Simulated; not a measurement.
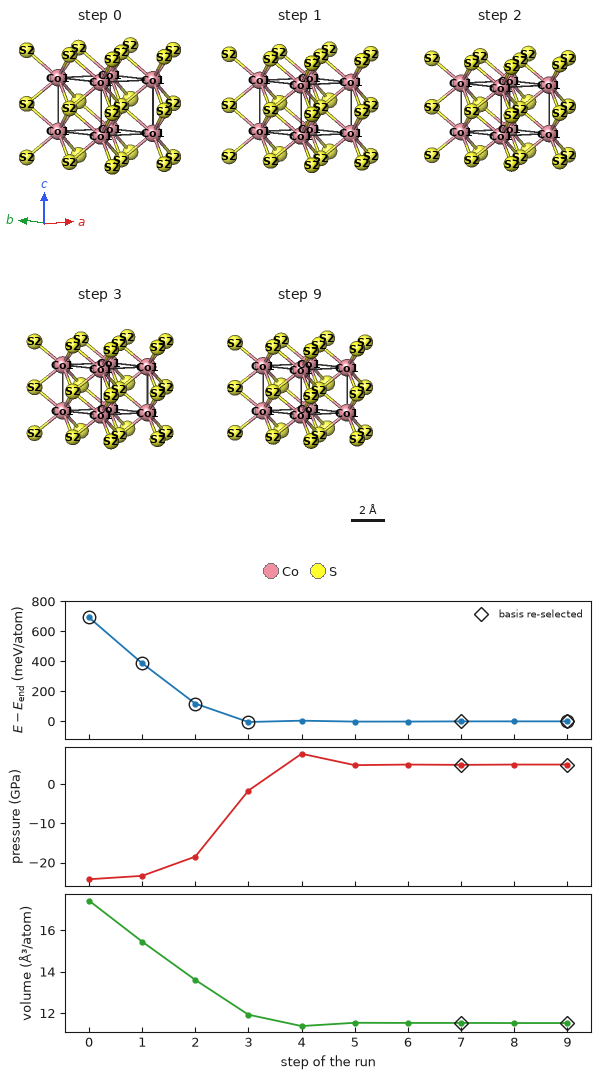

Frames of a relaxation of solid CoS (a generated structure, set up in P-6m2), marked on the history of the run. The picture is a ball-and-stick view of the cell of the calculation, seen from a free direction.

The run lets cell and atoms move.

Computed with Kohn-Sham DFT of a periodic cell, LDA, built-in PAW.

Input
```yaml
crystal:
  lattice:
    - [3.45552284, 0.0, 0.0]
    - [-1.72776142, 2.99257056, 0.0]
    - [0.0, 0.0, 3.37241909]
  atoms:
    - { symbol: Co, position: [0.0, 0.0, 0.0], spin: 2.0 }
    - { symbol: S, position: [0.6666666667, 0.3333333333, 0.5] }
hamiltonian:
  xc: lda
  pseudopotentials: { kind: paw }
magnetization:
  spin_polarized: true
kpoints:
  mp_grid: { grid: [7, 7, 6] }
scf:
  occupations: { method: fermi_dirac, width: 0.05 }
output:
  forces: true
  stress: true
  eigenvalues: true
relax:
  f_tol: 0.01
  max_steps: 40
  cell: { stress_tol: 0.05, p_target: 5.0 }
```

Command:
```bash
dft run input.yaml --threads 2 --pin off --max-ram 5632MiB --backend cpu --events-out ev --progress --plain --runs-dir out
```

> Describe the path.

The atoms keep their places relative to the cell (all moves are under 0.005 Å). Cell: a = b 3.456 → 3.067 Å (−11.2 %), c 3.372 → 2.829 Å (−16.1 %). Volume −33.9 %. Near-neighbour distances that change, for instance: S2–S2 3.372 → 2.829 Å, Co1–S2 2.612 → 2.266 Å. Bond angles that change, for instance: S2–Co1–S2 80.4° → 77.2°, Co1–S2–Co1 80.4° → 77.2°, S2–Co1–S2 82.8° → 85.2°. The space group stays P-6m2 (No. 187). Over 7 accepted moves (9 points after the start) the energy falls by 694 meV per atom. With the target pressure of 5 GPa, the enthalpy E + pV changes by −878 meV per atom. All forces vanish by symmetry, so only the cell relaxes. The pressure goes from −24.24 to 5.00 GPa. The SCF was repeated twice at an unchanged geometry on a basis and grid sized afresh for the cell, which shifted the energy by 1.2 meV per atom at most. Cost: 23 s on 2 threads of Arm Neoverse V2 (shared host), peak memory 0.32 GiB. From step 0 to 1: volume −11.4 %, energy −306 meV per atom. From step 1 to 2: volume −12.0 %, energy −269 meV per atom. From step 2 to 3: volume −12.4 %, energy −123 meV per atom. From step 3 to 9: volume −3.4 %, energy +4.3 meV per atom.

| step | E − E(0), meV/atom | pressure, GPa | volume, Å³/atom | note |
| --- | --- | --- | --- | --- |
| 0 | 0.00 | -24.24 | 17.437 |  |
| 1 | -305.86 | -23.38 | 15.457 |  |
| 2 | -574.96 | -18.48 | 13.609 |  |
| 3 | -697.93 | -1.64 | 11.929 |  |
| 4 | -689.10 | 7.75 | 11.380 |  |
| 5 | -695.21 | 4.85 | 11.537 |  |
| 6 | -694.98 | 5.00 | 11.530 |  |
| 7 | -693.75 | 4.92 | 11.530 | same geometry, new basis |
| 8 | -693.62 | 5.00 | 11.525 |  |
| 9 | -693.61 | 5.00 | 11.525 | same geometry, new basis |

Limits of the set-up: only the magnetic order of this start and cell was tried (total moment 0.3 μB per cell).
